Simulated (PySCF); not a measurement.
**NMR shielding calculation, with input and output: C6H12O6S2Zn (charge +2)**

System: C6H12O6S2Zn, charge +2.
Method: GIAO KT3/pcSseg-1 NMR shielding, non-relativistic, gas phase (PySCF 2.14.0).

The geometry comes from this level: GFN2-xTB. Figures and captions count atoms from 1; the log counts them from 0 in places.

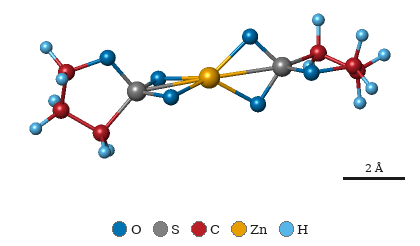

*The structure as given in the input (ball-and-stick view, seen at a tilt). Sticks mark near contacts.*

Bond lengths as drawn: C–C 1.52 to 1.54 Å, C–H 1.09 Å, C–O 1.45 Å, C–S 1.81 Å, O–S 1.48 to 1.54 Å, O–Zn 1.90 Å and S–Zn 2.44 Å.

Results in brief:

| quantity | value |
| --- | --- |
| outcome | converged |
| total energy | −3284.577465 hartree |
| HOMO | −15.29 eV |
| LUMO | −8.97 eV |
| isotropic shielding, O | 91.4 to 131.1 ppm |
| isotropic shielding, S | 101.7 to 102.2 ppm |
| isotropic shielding, C | 103.0 to 153.3 ppm |
| isotropic shielding, Zn | 1696.6 ppm |
| isotropic shielding, H | 25.9 to 28.3 ppm |
| hardware | 1 CPU thread, shared host |
| wall time | 48 s |
| peak memory | 0.59 GiB |

The input:
```
{"job": {"kind": "nmr", "xc": "KT3", "basis": "pcSseg-1", "pop": false}, "charge": 2, "multiplicity": 1}
O      1.721038    -0.418500    -1.333356
S      0.855608    -0.949953    -2.409921
O     -0.335152    -1.406960    -1.656494
C      0.541926     0.126927    -3.826616
C      0.579882    -0.883337    -4.959969
C      1.627792    -1.932007    -4.561499
O      1.529298    -2.129471    -3.130199
O      0.669939    -2.215973     1.491437
S      0.120560    -1.191362     2.408608
O     -0.239225    -0.100341     1.474633
C     -1.174635    -1.733397     3.547942
C     -0.760510    -1.009694     4.817540
C      0.772890    -0.944420     4.794133
O      1.177956    -0.721512     3.421486
Zn     0.519174    -1.040874     0.003826
H      1.353046     0.853768    -3.860255
H     -0.413958     0.626873    -3.700598
H      0.850197    -0.418314    -5.908915
H     -0.396506    -1.356226    -5.078698
H      2.648179    -1.609423    -4.787168
H      1.442494    -2.902633    -5.026075
H     -1.107622    -2.818512     3.619775
H     -2.144000    -1.435487     3.158689
H     -1.104684    -1.529717     5.712383
H     -1.173075     0.000220     4.830641
H      1.236219    -1.873673     5.137953
H      1.165177    -0.107350     5.376138
```

The first line tells a small driver script what to run in PySCF; the rest is the geometry in Å.

Command:
```bash
OMP_NUM_THREADS=1 python <driver script> task.json out
```

Log:
```
start: PBE on a coarse grid of 104540 points
cycle   1  E = -3259.8711501894  dE =  4.320e+00  |g| = 2.249e+00  |ddm| = 5.411e+00
cycle   2  E = -3257.2830899721  dE =  2.588e+00  |g| = 4.797e+00  |ddm| = 4.387e+00
cycle   3  E = -3260.5693068761  dE = -3.286e+00  |g| = 3.666e-01  |ddm| = 3.174e+00
cycle   4  E = -3260.5768529597  dE = -7.546e-03  |g| = 3.867e-01  |ddm| = 6.140e-01
cycle   5  E = -3260.6006672304  dE = -2.381e-02  |g| = 7.053e-02  |ddm| = 2.355e-01
cycle   6  E = -3260.6014547400  dE = -7.875e-04  |g| = 2.891e-02  |ddm| = 6.538e-02
cycle   7  E = -3260.6015941915  dE = -1.395e-04  |g| = 8.546e-03  |ddm| = 2.466e-02
final grid: 216699 points
cycle   8  E = -3284.5308405896  dE = -8.926e-03  |g| = 8.357e-01  |ddm| = 5.701e-01
cycle   9  E = -3284.3407431547  dE =  1.901e-01  |g| = 1.837e+00  |ddm| = 8.362e-01
cycle  10  E = -3284.5755033734  dE = -2.348e-01  |g| = 1.237e-01  |ddm| = 6.403e-01
cycle  11  E = -3284.5771284495  dE = -1.625e-03  |g| = 4.172e-02  |ddm| = 1.070e-01
cycle  12  E = -3284.5774264969  dE = -2.980e-04  |g| = 1.401e-02  |ddm| = 3.890e-02
cycle  13  E = -3284.5774616668  dE = -3.517e-05  |g| = 5.265e-03  |ddm| = 1.404e-02
cycle  14  E = -3284.5774634167  dE = -1.750e-06  |g| = 1.829e-03  |ddm| = 4.724e-03
cycle  15  E = -3284.5774674581  dE = -4.041e-06  |g| = 5.976e-04  |ddm| = 1.670e-03
cycle  16  E = -3284.5774662941  dE =  1.164e-06  |g| = 1.810e-04  |ddm| = 5.264e-04
cycle  17  E = -3284.5774646089  dE =  1.685e-06  |g| = 9.142e-05  |ddm| = 1.779e-04
converged SCF energy = -3284.5774646089

GIAO shielding tensors (ppm)
atom      isotropic    diamagn.    paramagn.     s11        s22        s33       span
  0 O      101.674     409.149    -307.475     -5.858     89.739    221.142    227.000
  1 S      102.162    1064.801    -962.639     67.134     97.416    141.937     74.804
  2 O       91.417     409.578    -318.160      5.794     87.592    180.867    175.073
  3 C      128.056     256.228    -128.172     97.781    113.365    173.022     75.240
  4 C      153.273     253.659    -100.386    126.915    162.833    170.071     43.155
  5 C      103.288     239.310    -136.023     59.811     85.586    164.467    104.656
  6 O      131.139     402.811    -271.672     24.477    131.465    237.476    212.999
  7 O       99.347     409.487    -310.141     -6.101     88.910    215.232    221.332
  8 S      101.710    1065.171    -963.461     65.171     97.277    142.683     77.512
  9 O       92.813     407.511    -314.698      4.488     88.828    185.123    180.635
 10 C      127.967     257.790    -129.823     97.198    113.145    173.558     76.359
 11 C      153.097     254.644    -101.547    126.400    162.605    170.285     43.885
 12 C      103.016     237.774    -134.758     59.084     85.853    164.110    105.026
 13 O      129.541     405.249    -275.707     22.965    131.242    234.418    211.453
 14 Zn    1696.551    2543.043    -846.492   1574.142   1576.957   1938.554    364.411
 15 H       27.315      31.333      -4.018     22.441     26.411     33.091     10.650
 16 H       27.195      34.338      -7.143     23.185     26.127     32.271      9.086
 17 H       28.209      20.942       7.267     23.790     24.673     36.164     12.373
 18 H       28.332      27.661       0.672     24.398     25.988     34.612     10.214
 19 H       26.389      23.491       2.898     21.626     24.832     32.710     11.084
 20 H       25.896      20.601       5.295     21.571     24.461     31.655     10.084
 21 H       27.294      27.866      -0.572     22.391     26.536     32.955     10.564
 22 H       27.195      33.284      -6.090     23.140     26.226     32.218      9.078
 23 H       28.224      20.400       7.824     23.770     24.733     36.170     12.401
 24 H       28.329      29.965      -1.637     24.275     26.008     34.703     10.428
 25 H       26.414      22.800       3.614     21.696     24.858     32.689     10.993
 26 H       25.861      23.093       2.768     21.534     24.413     31.637     10.103
```

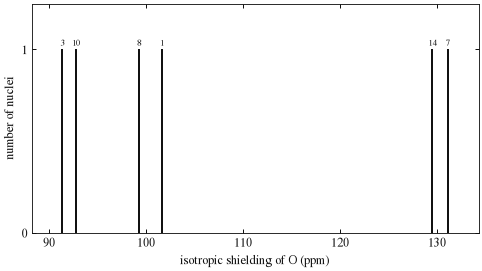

*Isotropic shieldings of the oxygen nuclei in this fixed geometry, labelled by atom number; shielding grows to the right, so chemical shift grows to the left.*

The least shielded is O3 (91.4 ppm), the most shielded O7 (131.1 ppm).

Hardware: one thread of Arm Neoverse V1. The machine was shared with other jobs.
